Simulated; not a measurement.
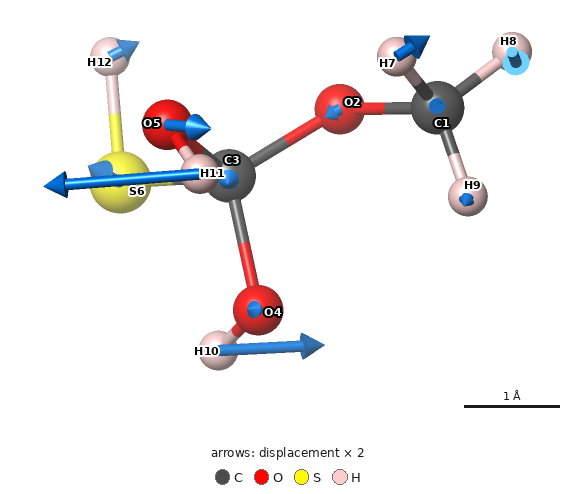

This is a relaxation of C2H6O3S (coarse preliminary run). The starting structure is drawn; blue arrows show the displacements, 2 times their true length. The two geometries are superimposed by the best rigid fit.

The picture is a ball-and-stick view, seen at a tilt.

The start comes from a force field.

Level of theory: RKS PBE-D4/def2-SVP. Settings: force threshold 0.03 eV/Å; at most 200 steps.

> Atoms of which element are displaced furthest, and by how much?

Hydrogen: up to 0.84 Å, against 0.32 Å for oxygen.

> What happened in the run?

The energy falls by 0.820 eV in 14 accepted moves (15 points after the start). Largest force component: 4 eV/Å at the start, 0.014 eV/Å at the end. The line search rejected the trial step at point 8 of the run, counted from 0. H11 moves most after the best rigid fit: 0.84 Å. By element the largest moves are H 0.84 Å, O 0.32 Å, S 0.27 Å, C 0.12 Å. Some distances before and after: C1–H9 1.015 → 1.111 Å, C3–O4 1.474 → 1.404 Å, O4–H10 0.915 → 0.978 Å, C3–S6 1.834 → 1.886 Å. Among the angles between lasting bonds that change: C3–O5–H11 101.7° → 107.1°, O2–C3–O5 114.5° → 109.1°, O2–C1–H7 106.3° → 111.5°. Among other motions, groups turn about C3–O5 by about 80°, C3–O4 by about 50°. The run took 29 s on 4 threads of Intel Xeon @ 2.80GHz (shared host).
